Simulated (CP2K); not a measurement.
**BNH3 (SMILES B[NH]) at PM3**

Aim: the vertical doublet–quartet gap of BNH3 at PM3, from 2 runs. 

The calculation is run with CP2K 2026.2.

3 further runs of the same task are left out: 3 set aside as unsound or not needed.

### 1 The molecule

The species is BNH3 (5 atoms), meant as a doublet with charge 0. As SMILES, `B[NH]`. The coordinates come from a PBE0-D4/def2-TZVP relaxation.

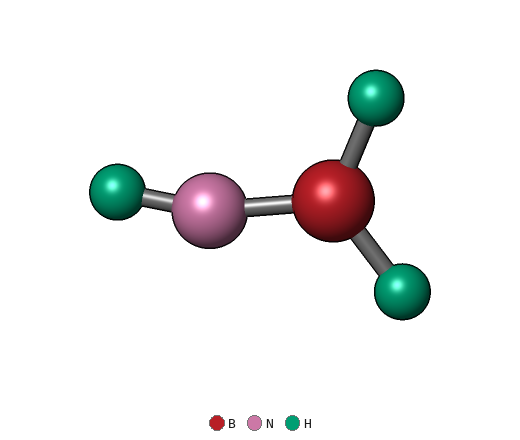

The structure, seen from a chosen angle (boron red, nitrogen pink, hydrogen teal).

### 2 A single-point energy at PM3

qs.inp

```
&FORCE_EVAL
   METHOD QUICKSTEP
   &DFT
      MULTIPLICITY 2
      UKS T
      &QS
         METHOD PM3
         EPS_DEFAULT 1.0E-10
         &SE
            &COULOMB
               CUTOFF [angstrom] 50
               RC_RANGE [angstrom] 0
            &END
            &EXCHANGE
               CUTOFF [angstrom] 50
               RC_RANGE [angstrom] 0
            &END
         &END
      &END
      &POISSON
         PERIODIC NONE
         POISSON_SOLVER ANALYTIC
      &END
      &SCF
         SCF_GUESS ATOMIC
         EPS_SCF 1.0E-06
         MAX_SCF 150
         &DIAGONALIZATION
            ALGORITHM STANDARD
         &END
         &MIXING
            METHOD DIRECT_P_MIXING
            ALPHA 0.4
         &END
      &END
      &PRINT
         &MOMENTS
            PERIODIC F
            REFERENCE COM
            MAX_MOMENT 1
         &END
         &MO ON
            ENERGIES T
            OCCUPATION_NUMBERS T
            NDIGITS 6
            &EACH
               QS_SCF 0
            &END
            ADD_LAST NUMERIC
         &END
         &HIRSHFELD OFF
         &END
      &END
   &END
   &SUBSYS
      &CELL
         ABC 14.2 14.4 13.9
         PERIODIC NONE
      &END
      &COORD
         B     -0.310800    -0.370100    -0.091600
         N      0.531200     0.655200    -0.019800
         H     -0.414800    -1.107400     0.862500
         H     -0.964100    -0.573100    -1.081900
         H      1.208400     1.321700     0.289300
      &END
      &TOPOLOGY
         &CENTER_COORDINATES
         &END
      &END
   &END
&END
&GLOBAL
   PROJECT qs
   RUN_TYPE ENERGY
   PRINT_LEVEL MEDIUM
&END
```

Started as:

```console
$ OMP_NUM_THREADS=1 cp2k.psmp qs.inp > qs.out
```

Log:

```text
CP2K| version string:                                       CP2K version 2026.2
 CP2K| Input file name                                                    qs.inp

 GLOBAL| Basis set file name                                           BASIS_SET
 GLOBAL| Potential file name                                           POTENTIAL
 GLOBAL| Coordinate file name                                      __STD_INPUT__
 GLOBAL| Method name                                                        CP2K
 GLOBAL| Project name                                                         qs
 GLOBAL| Run type                                                         ENERGY
 GLOBAL| FFT library                                                       FFTW3
 GLOBAL| Diagonalization library                                       ScaLAPACK
 GLOBAL| Global print level                                               MEDIUM
 GLOBAL| Total number of message passing processes                             1
 GLOBAL| Number of threads for this process                                    1
 GLOBAL| CPU model name                     Intel(R) Xeon(R) Processor @ 2.70GHz

 CELL| Volume [angstrom^3]:                                          2842.272000
 CELL| Vector a [angstrom]:      14.200     0.000     0.000   |a| =    14.200000
 CELL| Vector b [angstrom]:       0.000    14.400     0.000   |b| =    14.400000
 CELL| Vector c [angstrom]:       0.000     0.000    13.900   |c| =    13.900000
 CELL| Angle (b,c), alpha [degree]:                                    90.000000
 CELL| Angle (a,c), beta  [degree]:                                    90.000000
 CELL| Angle (a,b), gamma [degree]:                                    90.000000
 CELL| Numerically orthorhombic:                                             YES
 CELL| Periodicity                                                          NONE

 GENERATE|  Preliminary Number of Bonds generated:                             0
 GENERATE|  Achieved consistency in connectivity generation.

                                   2008 - 2015

 SEMIEMPIRICAL|                             Coulomb Integral cutoff/taper values
 SEMIEMPIRICAL| Cutoff [a.u.]                                             94.486
 SEMIEMPIRICAL| Taper  [a.u.]                                             94.486
 SEMIEMPIRICAL| Range  [a.u.]                                              0.000

 SEMIEMPIRICAL|                            Exchange Integral cutoff/taper values
 SEMIEMPIRICAL| Cutoff [a.u.]                                             94.486
 SEMIEMPIRICAL| Taper  [a.u.]                                             94.486
 SEMIEMPIRICAL| Range  [a.u.]                                              0.000

 ATOMIC KIND INFORMATION

  1. Atomic kind: B                                     Number of atoms:       1

     Orbital Basis Set                                              Boron_STO-6G

       Number of orbital shell sets:                                           2
       Number of orbital shells:                                               2
       Number of primitive Cartesian functions:                               12
       Number of Cartesian basis functions:                                    4
       Number of spherical basis functions:                                    4
       Norm type:                                                              2

     AE Potential information for                                          Boron
       Gaussian exponent of the core charge distribution:               2.974420
       Electronic configuration (s p d ...):                       2   1   0   0

  2. Atomic kind: N                                     Number of atoms:       1

     Orbital Basis Set                                           Nitrogen_STO-6G

       Number of orbital shell sets:                                           2
       Number of orbital shells:                                               2
       Number of primitive Cartesian functions:                               12
       Number of Cartesian basis functions:                                    4
       Number of spherical basis functions:                                    4
       Norm type:                                                              2

     AE Potential information for                                       Nitrogen
       Gaussian exponent of the core charge distribution:               3.555556
       Electronic configuration (s p d ...):                       2   3   0   0

  3. Atomic kind: H                                     Number of atoms:       3

     Orbital Basis Set                                           Hydrogen_STO-6G

       Number of orbital shell sets:                                           1
       Number of orbital shells:                                               1
       Number of primitive Cartesian functions:                                6
       Number of Cartesian basis functions:                                    1
       Number of spherical basis functions:                                    1
       Norm type:                                                              2

     AE Potential information for                                       Hydrogen
       Gaussian exponent of the core charge distribution:              12.500000
       Electronic configuration (s p d ...):                       1   0   0   0

 MOLECULE KIND INFORMATION

 All atoms are their own molecule, skipping detailed information

 TOTAL NUMBERS AND MAXIMUM NUMBERS

  Total number of            - Atomic kinds:                                   3
                             - Atoms:                                          5
                             - Shell sets:                                     7
                             - Shells:                                         7
                             - Primitive Cartesian functions:                 42
                             - Cartesian basis functions:                     11
                             - Spherical basis functions:                     11

  Maximum angular momentum of the orbital basis functions:                     1

 MODULE QUICKSTEP: ATOMIC COORDINATES IN ANGSTROM

   Atom Kind Element         X             Y             Z       Z(eff)     Mass
      1    1 B     5      6.667050      6.722750      6.968100   3.0000  10.8110
      2    2 N     7      7.509050      7.748050      7.039900   5.0000  14.0067
      3    3 H     1      6.563050      5.985450      7.922200   1.0000   1.0079
      4    3 H     1      6.013750      6.519750      5.977800   1.0000   1.0079
      5    3 H     1      8.186250      8.414550      7.349000   1.0000   1.0079

 SCF PARAMETERS         Density guess:                                    ATOMIC
                        --------------------------------------------------------
                        max_scf:                                             150
                        max_scf_history:                                       0
                        max_diis:                                              4
                        --------------------------------------------------------
                        eps_scf:                                        1.00E-06
                        eps_scf_history:                                0.00E+00
                        eps_diis:                                       1.00E-01
                        eps_eigval:                                     1.00E-05
                        --------------------------------------------------------
                        level_shift [a.u.]:                             0.000000
                        --------------------------------------------------------
                        Mixing method:                           DIRECT_P_MIXING
                        --------------------------------------------------------
                        No outer SCF

 PW_GRID| Information for grid number                                          1
 PW_GRID| Cutoff [a.u.]                                                      1.0
 PW_GRID| spherical cutoff:                                                   NO
 PW_GRID|   Bounds   1             -7       7                Points:          15
 PW_GRID|   Bounds   2             -7       7                Points:          15
 PW_GRID|   Bounds   3             -6       5                Points:          12
 PW_GRID| Volume element (a.u.^3)   7.104         Volume (a.u.^3)     19180.6024
 PW_GRID| Grid span                                                    FULLSPACE

 POISSON| Solver                                                        ANALYTIC
 POISSON| Periodicity                                                       NONE

 Extrapolation method: initial_guess

 Spin 1

 Number of electrons:                                                          6
 Number of occupied orbitals:                                                  6
 Number of molecular orbitals:                                                 6

 Spin 2

 Number of electrons:                                                          5
 Number of occupied orbitals:                                                  5
 Number of molecular orbitals:                                                 5

 Number of orbital functions:                                                 11
 Number of independent orbital functions:                                     11

 SCF WAVEFUNCTION OPTIMIZATION

  Step     Update method      Time    Convergence         Total energy    Change
  ------------------------------------------------------------------------------
     1 P_Mix/Diag. 0.40E+00    0.0     0.35832909        -7.0968119994 -7.10E+00
     2 P_Mix/Diag. 0.40E+00    0.0     0.21273342        -7.9341576418 -8.37E-01
     3 P_Mix/Diag. 0.40E+00    0.0     0.13764642        -8.5694496696 -6.35E-01
     4 P_Mix/Diag. 0.40E+00    0.0     0.10296985        -9.0010211395 -4.32E-01
     5 P_Mix/Diag. 0.40E+00    0.0     0.07734847        -9.2794020498 -2.78E-01
     6 DIIS/Diag.  0.57E-02    0.0     0.13240901        -9.4541857081 -1.75E-01
     7 P_Mix/Diag. 0.40E+00    0.0     0.00554461        -9.7338165466 -2.80E-01
     8 DIIS/Diag.  0.51E-03    0.0     0.00452733        -9.7338580849 -4.15E-05
     9 DIIS/Diag.  0.11E-02    0.0     0.00229761        -9.7339647115 -1.07E-04
    10 DIIS/Diag.  0.14E-02    0.0     0.00135789        -9.7339321680  3.25E-05
    11 DIIS/Diag.  0.12E-02    0.0     0.00025303        -9.7339492868 -1.71E-05
    12 DIIS/Diag.  0.12E-02    0.0     0.00728346        -9.7339483622  9.25E-07
    13 DIIS/Diag.  0.13E-03    0.0     0.00049577        -9.7340053887 -5.70E-05
    14 DIIS/Diag.  0.55E-04    0.0     0.00033838        -9.7340059778 -5.89E-07
    15 DIIS/Diag.  0.11E-04    0.0     0.00005115        -9.7340061403 -1.63E-07
    16 DIIS/Diag.  0.42E-05    0.0     0.00001931        -9.7340061468 -6.47E-09
    17 DIIS/Diag.  0.18E-05    0.0     0.00000756        -9.7340061478 -1.03E-09
    18 DIIS/Diag.  0.10E-05    0.0     0.00000478        -9.7340061480 -1.15E-10
    19 DIIS/Diag.  0.33E-06    0.0     0.00000102        -9.7340061480 -2.30E-11
    20 DIIS/Diag.  0.22E-06    0.0     0.00000096        -9.7340061480 -3.67E-12

  *** SCF run converged in    20 steps ***

  Core-core repulsion energy [eV]:                            315.59561756927036
  Core Hamiltonian energy [eV]:                              -401.88199512805596
  Two-electron integral energy [eV]:                         -357.17880039254203
  Electronic energy [eV]:                                    -580.47139532432698

  Total energy [eV]:                                         -264.87577775505662

  Atomic reference energy [eV]:                               266.50629251008883
  Heat of formation [kcal/mol]:                                37.60056647812323

 MO| ALPHA EIGENVALUES AND OCCUPATION NUMBERS
 MO|
 MO|  Index      Eigenvalue [a.u.]        Eigenvalue [eV]             Occupation
 MO|      1              -0.983456             -26.761196               1.000000
 MO|      2              -0.628134             -17.092394               1.000000
 MO|      3              -0.525557             -14.301144               1.000000
 MO|      4              -0.485814             -13.219664               1.000000
 MO|      5              -0.394805             -10.743192               1.000000
 MO|      6              -0.353721              -9.625245               1.000000
 MO| Sum:                                                               6.000000
 MO| E(Fermi):           -0.353721 a.u.         -9.625245 eV

 MO| BETA EIGENVALUES AND OCCUPATION NUMBERS
 MO|
 MO|  Index      Eigenvalue [a.u.]        Eigenvalue [eV]             Occupation
 MO|      1              -0.956681             -26.032617               1.000000
 MO|      2              -0.617642             -16.806906               1.000000
 MO|      3              -0.504609             -13.731105               1.000000
 MO|      4              -0.430821             -11.723231               1.000000
 MO|      5              -0.376035             -10.232430               1.000000
 MO| Sum:                                                               5.000000
 MO| E(Fermi):           -0.376035 a.u.        -10.232430 eV

 POPULATION ANALYSIS

 # Atom  Element  Kind  Atomic population (alpha,beta)   Net charge  Spin moment
      1     B        1           1.317134     1.449580     0.233285    -0.132446
      2     N        2           3.057091     2.118959    -0.176050     0.938132
      3     H        3           0.604334     0.504585    -0.108919     0.099749
      4     H        3           0.604261     0.494633    -0.098893     0.109628
      5     H        3           0.417180     0.432243     0.150577    -0.015063
 # Total charge and spin         6.000000     5.000000     0.000000

 SE_DIPOLE| Dipole type                                             non-periodic
 SE_DIPOLE| Moment [a.u.]          -0.45397252      -0.47006549      -0.17086987
 SE_DIPOLE| Moment [Debye]         -1.15388294      -1.19478719      -0.43430784
 SE_DIPOLE| Derivative [a.u.]       0.00000000       0.00000000       0.00000000

 ENERGY| Total FORCE_EVAL ( QS ) energy [hartree]             -9.734006147990801

 MEMORY| Estimated peak process memory [MiB]                                 186

 -------------------------------------------------------------------------------
 ----                             MULTIGRID INFO                            ----
 -------------------------------------------------------------------------------
 total grid count     :           930              cutoff [a.u.]            1.00

 -------------------------------------------------------------------------------
 -                                                                             -
 -                                T I M I N G                                  -
 -                                                                             -
 -------------------------------------------------------------------------------
 SUBROUTINE                       CALLS  ASD         SELF TIME        TOTAL TIME
                                MAXIMUM       AVERAGE  MAXIMUM  AVERAGE  MAXIMUM
 CP2K                                 1  1.0    0.005    0.005    0.056    0.056
 qs_energies                          1  2.0    0.000    0.000    0.045    0.045
 scf_env_do_scf                       1  3.0    0.000    0.000    0.043    0.043
 scf_env_do_scf_inner_loop           20  4.0    0.001    0.001    0.043    0.043
 qs_scf_new_mos                      20  5.0    0.000    0.000    0.032    0.032
 calculate_dm_sparse                 40  6.0    0.000    0.000    0.017    0.017
 cp_dbcsr_plus_fm_fm_t               40  7.0    0.000    0.000    0.017    0.017
 dbcsr_multiply_generic              40  8.0    0.001    0.001    0.013    0.013
 qs_ks_update_qs_env                 20  5.0    0.000    0.000    0.009    0.009
 rebuild_ks_matrix                   20  6.0    0.000    0.000    0.008    0.008
 build_se_fock_matrix                20  7.0    0.000    0.000    0.008    0.008
 build_fock_matrix_coulomb           20  8.0    0.001    0.001    0.007    0.007
 make_m2s                            80  9.0    0.000    0.000    0.006    0.006
 copy_dbcsr_to_fm                    40  6.0    0.000    0.000    0.006    0.006
 dbcsr_complete_redistribute         80  8.0    0.002    0.002    0.005    0.005
 -------------------------------------------------------------------------------

 -------------------------------------------------------------------------------
```

Wall time 1.1 s (1 thread of Intel Xeon at 2.70GHz, shared host); peak memory 0.18 GiB.

(Continued in part 2 of 2.)
